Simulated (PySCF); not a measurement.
Geometry relaxation, with input and output: Si4H10O2 (part 1 of 2)

Si4H10O2, SMILES O[Si]([SiH3])([SiH3])O[SiH3], computed with PBE0-D3(BJ)/def2-SVP geometry optimisation, gas phase (PySCF 2.14.0).

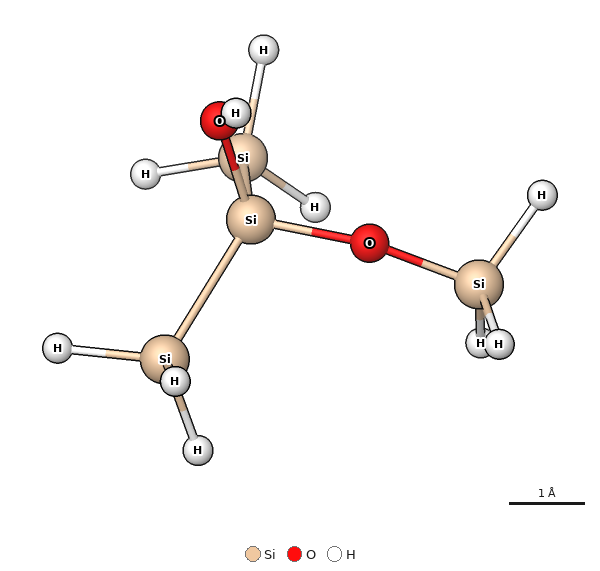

Fig. 1: The input geometry (ball-and-stick view, seen at a tilt).

**Input file**
```
{"job": {"xc": "PBE0", "basis": "def2-SVP", "d3": "d3bj", "grid": 2, "kind": "geom", "shake": 0.01}, "charge": 0, "multiplicity": 1}
Si    -0.420161    -0.196106     0.524135
Si    -1.130634    -2.019358    -0.710355
Si    -1.392012     1.934511     0.340464
O      1.205549    -0.064128     0.194417
Si     2.509059     0.391587    -0.576241
O     -0.554071    -0.457101     2.125033
H     -0.916432    -1.839790    -2.151954
H     -0.440983    -3.279403    -0.378747
H     -2.559938    -2.270235    -0.497777
H     -0.792648     2.707696    -0.748742
H     -1.262677     2.795783     1.541181
H     -2.804178     1.833802     0.069452
H      2.097880     1.080248    -1.816776
H      3.201800     1.304180     0.347774
H      3.252945    -0.843434    -0.822623
H     -0.004950    -1.089569     2.582905
```

The first line tells a small driver script what to run in PySCF; the rest is the geometry in Å.

Machine: 1 CPU thread, shared host.

Launched with:
```bash
OMP_NUM_THREADS=1 python <driver script> task.json out
```

**The program's output**
```
step   0  E = -1313.39302165  max force = 0.050219
step   1  E = -1313.40654084  max force = 0.005805
step   2  E = -1313.40729408  max force = 0.002773
step   3  E = -1313.40761637  max force = 0.001235
step   4  E = -1313.40783614  max force = 0.001979
step   5  E = -1313.40804022  max force = 0.002536
step   6  E = -1313.40815973  max force = 0.001621
step   7  E = -1313.40823689  max force = 0.000764
step   8  E = -1313.40830138  max force = 0.001039
step   9  E = -1313.40837557  max force = 0.001446
step  10  E = -1313.40846647  max force = 0.001550
step  11  E = -1313.40861606  max force = 0.001735
step  12  E = -1313.40851127  max force = 0.001372
step  13  E = -1313.40886558  max force = 0.000904
step  14  E = -1313.40896734  max force = 0.000746
step  15  E = -1313.40912538  max force = 0.001263
step  16  E = -1313.40915404  max force = 0.000976
step  17  E = -1313.40917256  max force = 0.000430
step  18  E = -1313.40918315  max force = 0.000383
optimisation converged
```

**Trajectory as extended XYZ (Å, eV, eV/Å), 19 frames, from step=0 to step=18**
```
16
Properties=species:S:1:pos:R:3:forces:R:3 step=0 energy=-35739.24451
Si   -0.4202   -0.1961    0.5241    0.7650   0.5942  -0.3600
Si   -1.1306   -2.0194   -0.7104   -0.1860  -0.0986  -0.1444
Si   -1.3920    1.9345    0.3405    0.3909  -0.0938   0.1470
O     1.2055   -0.0641    0.1944   -2.5823  -0.8500   1.2373
Si    2.5091    0.3916   -0.5762    1.3104   0.6723  -0.7030
O    -0.5541   -0.4571    2.1250   -0.5048  -0.0159   1.1480
H    -0.9164   -1.8398   -2.1519    0.0810   0.2297  -0.5396
H    -0.4410   -3.2794   -0.3787    0.3536  -0.2572   0.3160
H    -2.5599   -2.2702   -0.4978   -0.5969  -0.0408   0.0847
H    -0.7926    2.7077   -0.7487    0.3157   0.2116  -0.5871
H    -1.2627    2.7958    1.5412    0.1875  -0.1161   0.3437
H    -2.8042    1.8338    0.0694   -1.1209  -0.1245  -0.2502
H     2.0979    1.0802   -1.8168    0.2089   0.1805  -0.4030
H     3.2018    1.3042    0.3478    0.5536   0.3174  -0.0151
H     3.2529   -0.8434   -0.8226    0.6365  -0.2824  -0.3361
H    -0.0050   -1.0896    2.5829    0.1879  -0.3263   0.0616
16
Properties=species:S:1:pos:R:3:forces:R:3 step=1 energy=-35739.61238
Si   -0.4153   -0.1916    0.5738    0.2985   0.1228   0.2398
Si   -1.1961   -1.9919   -0.6986   -0.0779  -0.0705  -0.0828
Si   -1.4371    1.9071    0.3041    0.0493   0.0156  -0.0087
O     1.2077   -0.0614    0.2358   -0.2470  -0.1080   0.0929
Si    2.5645    0.4082   -0.5658    0.0871   0.1132  -0.0538
O    -0.5754   -0.4968    2.2009   -0.1508   0.0755   0.1161
H    -0.9665   -1.7605   -2.1544    0.0231   0.0566  -0.0932
H    -0.4712   -3.2421   -0.3206    0.0701  -0.0382   0.0621
H    -2.6529   -2.2240   -0.4870   -0.1087   0.0049   0.0232
H    -0.8100    2.6494   -0.8273    0.0760   0.0037  -0.1087
H    -1.2765    2.7267    1.5411    0.0577  -0.0248   0.0631
H    -2.8849    1.7819    0.0114   -0.2579  -0.0527  -0.0455
H     2.1950    1.1067   -1.8321    0.0317   0.0093  -0.0451
H     3.3445    1.3364    0.3012    0.0621   0.0210  -0.0155
H     3.3810   -0.7970   -0.8737    0.0730  -0.0329  -0.0474
H    -0.0183   -1.1626    2.6135    0.0139  -0.0955  -0.0964
16
Properties=species:S:1:pos:R:3:forces:R:3 step=2 energy=-35739.63288
Si   -0.4054   -0.1896    0.5978    0.1426   0.0554   0.0582
Si   -1.2003   -1.9825   -0.6918   -0.0452  -0.0336  -0.0549
Si   -1.4385    1.8986    0.2964   -0.0589   0.0223  -0.0558
O     1.2166   -0.0606    0.2524   -0.0807  -0.0471   0.0727
Si    2.5681    0.4168   -0.5657    0.0571   0.0514  -0.0576
O    -0.5901   -0.5040    2.2214   -0.0347   0.0669   0.0748
H    -0.9581   -1.7350   -2.1488    0.0011   0.0127   0.0077
H    -0.4749   -3.2356   -0.3061    0.0054   0.0055   0.0088
H    -2.6658   -2.2028   -0.4845    0.0069   0.0077   0.0011
H    -0.7988    2.6179   -0.8512    0.0005  -0.0277  -0.0088
H    -1.2679    2.7236    1.5317    0.0189  -0.0079  -0.0011
H    -2.8988    1.7591    0.0018    0.0003  -0.0133   0.0093
H     2.1906    1.1193   -1.8297   -0.0011  -0.0057   0.0023
H     3.3709    1.3438    0.2851   -0.0021  -0.0079  -0.0010
H     3.3914   -0.7825   -0.8983   -0.0022   0.0023  -0.0021
H    -0.0506   -1.1979    2.6119   -0.0078  -0.0811  -0.0537
16
Properties=species:S:1:pos:R:3:forces:R:3 step=3 energy=-35739.64165
Si   -0.3910   -0.1878    0.6226   -0.0085   0.0057  -0.0635
Si   -1.2017   -1.9698   -0.6833    0.0108   0.0171   0.0000
Si   -1.4361    1.8886    0.2841   -0.0439  -0.0120  -0.0262
O     1.2293   -0.0615    0.2729    0.0315  -0.0106   0.0608
Si    2.5700    0.4276   -0.5634   -0.0001   0.0075  -0.0329
O    -0.5933   -0.5123    2.2431    0.0578   0.0376   0.0346
H    -0.9505   -1.7073   -2.1371   -0.0047  -0.0084   0.0212
H    -0.4837   -3.2287   -0.2986   -0.0181   0.0032  -0.0170
H    -2.6708   -2.1753   -0.4803    0.0242   0.0005  -0.0041
H    -0.7963    2.5751   -0.8846   -0.0219  -0.0166   0.0134
H    -1.2554    2.7339    1.5046   -0.0040   0.0195  -0.0225
H    -2.8995    1.7315   -0.0020    0.0615   0.0039   0.0241
H     2.1721    1.1382   -1.8168   -0.0107  -0.0024   0.0118
H     3.3872    1.3484    0.2803   -0.0160  -0.0077   0.0076
H     3.3922   -0.7659   -0.9220   -0.0196   0.0062   0.0117
H    -0.0843   -1.2462    2.6028   -0.0386  -0.0436  -0.0188
16
Properties=species:S:1:pos:R:3:forces:R:3 step=4 energy=-35739.64763
Si   -0.3746   -0.1875    0.6442   -0.1018  -0.0213  -0.1007
Si   -1.2003   -1.9574   -0.6742    0.0425   0.0355   0.0286
Si   -1.4295    1.8777    0.2708   -0.0047  -0.0284   0.0144
O     1.2446   -0.0650    0.2955    0.0915   0.0078   0.0443
Si    2.5708    0.4401   -0.5582   -0.0400  -0.0139  -0.0061
O    -0.5869   -0.5199    2.2631    0.0934   0.0089  -0.0116
H    -0.9438   -1.6834   -2.1247   -0.0046  -0.0144   0.0153
H    -0.4965   -3.2270   -0.2980   -0.0221  -0.0006  -0.0230
H    -2.6715   -2.1470   -0.4745    0.0182  -0.0031  -0.0037
H    -0.8021    2.5267   -0.9251   -0.0240  -0.0030   0.0116
H    -1.2383    2.7584    1.4645   -0.0117   0.0278  -0.0296
H    -2.8938    1.7022    0.0044    0.0518   0.0085   0.0223
H     2.1469    1.1651   -1.7944   -0.0072   0.0021   0.0099
H     3.3988    1.3511    0.2849   -0.0127  -0.0034   0.0062
H     3.3887   -0.7465   -0.9469   -0.0162   0.0052   0.0109
H    -0.1241   -1.2989    2.5909   -0.0524  -0.0076   0.0109
16
Properties=species:S:1:pos:R:3:forces:R:3 step=5 energy=-35739.65318
Si   -0.3547   -0.1901    0.6650   -0.1304  -0.0314  -0.0748
Si   -1.1950   -1.9456   -0.6640    0.0480   0.0268   0.0295
Si   -1.4165    1.8639    0.2560    0.0308  -0.0233   0.0397
O     1.2654   -0.0729    0.3232    0.1039   0.0131   0.0249
Si    2.5703    0.4570   -0.5496   -0.0569  -0.0198   0.0151
O    -0.5744   -0.5271    2.2830    0.0773  -0.0178  -0.0564
H    -0.9339   -1.6623   -2.1112   -0.0016  -0.0102   0.0036
H    -0.5140   -3.2314   -0.3023   -0.0131  -0.0017  -0.0139
H    -2.6686   -2.1154   -0.4683    0.0038  -0.0027  -0.0010
H    -0.8174    2.4640   -0.9782   -0.0175   0.0073  -0.0003
H    -1.2090    2.7980    1.4052   -0.0061   0.0203  -0.0220
H    -2.8822    1.6684    0.0265    0.0125   0.0062   0.0140
H     2.1126    1.2073   -1.7581    0.0003   0.0058   0.0029
H     3.4112    1.3516    0.2973   -0.0024   0.0016   0.0013
H     3.3813   -0.7184   -0.9817   -0.0045   0.0020   0.0028
H    -0.1866   -1.3582    2.5796   -0.0442   0.0238   0.0346
16
Properties=species:S:1:pos:R:3:forces:R:3 step=6 energy=-35739.65644
Si   -0.3422   -0.1952    0.6738   -0.0833  -0.0239  -0.0197
Si   -1.1879   -1.9427   -0.6590    0.0279   0.0047   0.0076
Si   -1.4029    1.8545    0.2467    0.0323  -0.0055   0.0286
O     1.2807   -0.0825    0.3420    0.0647   0.0033   0.0169
Si    2.5679    0.4701   -0.5419   -0.0384  -0.0082   0.0141
O    -0.5670   -0.5295    2.2914    0.0282  -0.0181  -0.0636
H    -0.9219   -1.6576   -2.1045    0.0012  -0.0020  -0.0036
H    -0.5256   -3.2398   -0.3056   -0.0003  -0.0003   0.0007
H    -2.6634   -2.0984   -0.4681   -0.0051  -0.0002   0.0007
H    -0.8359    2.4191   -1.0186   -0.0106   0.0072  -0.0087
H    -1.1757    2.8294    1.3571    0.0069   0.0055  -0.0061
H    -2.8716    1.6507    0.0563   -0.0152   0.0020   0.0088
H     2.0860    1.2471   -1.7239    0.0039   0.0056  -0.0021
H     3.4201    1.3478    0.3111    0.0045   0.0028  -0.0017
H     3.3727   -0.6935   -1.0140    0.0035  -0.0002  -0.0042
H    -0.2449   -1.3907    2.5797   -0.0202   0.0275   0.0323
16
Properties=species:S:1:pos:R:3:forces:R:3 step=7 energy=-35739.65854
Si   -0.3370   -0.2015    0.6736   -0.0147  -0.0075   0.0180
Si   -1.1802   -1.9475   -0.6590    0.0044  -0.0127  -0.0137
Si   -1.3904    1.8497    0.2405    0.0128   0.0089   0.0029
O     1.2898   -0.0929    0.3534    0.0116  -0.0112   0.0166
Si    2.5639    0.4799   -0.5352   -0.0068   0.0080   0.0007
O    -0.5690   -0.5275    2.2908   -0.0205  -0.0013  -0.0393
H    -0.9062   -1.6664   -2.1035    0.0026   0.0035  -0.0050
H    -0.5299   -3.2497   -0.3036    0.0079   0.0014   0.0106
H    -2.6575   -2.0945   -0.4752   -0.0067   0.0013   0.0004
H    -0.8558    2.3912   -1.0487   -0.0064   0.0019  -0.0100
H    -1.1364    2.8489    1.3229    0.0180  -0.0068   0.0069
H    -2.8639    1.6488    0.0899   -0.0214   0.0002   0.0077
H     2.0661    1.2849   -1.6919    0.0034   0.0030  -0.0030
H     3.4274    1.3386    0.3257    0.0059   0.0006  -0.0017
H     3.3622   -0.6719   -1.0453    0.0053  -0.0011  -0.0066
H    -0.2949   -1.4015    2.5879    0.0044   0.0118   0.0155
16
Properties=species:S:1:pos:R:3:forces:R:3 step=8 energy=-35739.66029
Si   -0.3368   -0.2084    0.6683    0.0402   0.0103   0.0259
Si   -1.1715   -1.9580   -0.6623   -0.0111  -0.0195  -0.0226
Si   -1.3787    1.8480    0.2341   -0.0105   0.0156  -0.0192
O     1.2943   -0.1045    0.3613   -0.0306  -0.0228   0.0173
Si    2.5582    0.4886   -0.5279    0.0217   0.0201  -0.0137
O    -0.5809   -0.5219    2.2846   -0.0534   0.0135   0.0006
H    -0.8846   -1.6855   -2.1059    0.0029   0.0050  -0.0033
H    -0.5282   -3.2600   -0.2943    0.0098   0.0024   0.0131
H    -2.6509   -2.0999   -0.4898   -0.0039   0.0010  -0.0013
H    -0.8787    2.3722   -1.0762   -0.0044  -0.0035  -0.0069
H    -1.0861    2.8591    1.2955    0.0226  -0.0130   0.0120
H    -2.8582    1.6593    0.1287   -0.0136   0.0007   0.0083
H     2.0490    1.3273   -1.6556    0.0007   0.0003  -0.0011
H     3.4359    1.3217    0.3439    0.0039  -0.0028   0.0002
H     3.3470   -0.6501   -1.0807    0.0030  -0.0010  -0.0053
H    -0.3414   -1.3994    2.5986    0.0228  -0.0063  -0.0042
16
Properties=species:S:1:pos:R:3:forces:R:3 step=9 energy=-35739.66231
Si   -0.3404   -0.2164    0.6586    0.0744   0.0252   0.0080
Si   -1.1603   -1.9751   -0.6682   -0.0172  -0.0155  -0.0182
Si   -1.3656    1.8480    0.2234   -0.0277   0.0154  -0.0322
O     1.2960   -0.1202    0.3689   -0.0571  -0.0277   0.0132
Si    2.5500    0.4994   -0.5165    0.0409   0.0250  -0.0215
O    -0.6044   -0.5122    2.2734   -0.0725   0.0208   0.0474
H    -0.8521   -1.7172   -2.1101    0.0022   0.0035  -0.0002
H    -0.5223   -3.2725   -0.2752    0.0063   0.0024   0.0092
H    -2.6423   -2.1138   -0.5145    0.0005  -0.0005  -0.0036
H    -0.9129    2.3519   -1.1119   -0.0035  -0.0075  -0.0014
H    -1.0117    2.8643    1.2612    0.0200  -0.0121   0.0094
H    -2.8519    1.6832    0.1825    0.0010   0.0015   0.0086
H     2.0299    1.3899   -1.5991   -0.0027  -0.0017   0.0024
H     3.4505    1.2880    0.3733    0.0003  -0.0062   0.0025
H     3.3201   -0.6200   -1.1322   -0.0015  -0.0004  -0.0021
H    -0.3942   -1.3888    2.6087    0.0365  -0.0221  -0.0215
```

The PBE0-D3(BJ)/def2-SVP geometry optimisation behind this (16 atoms in its input) needed 4.4 min (wall time) on one thread of Arm Neoverse V1, with a peak memory of 0.78 GiB. The machine was shared with other jobs, which can slow a run.
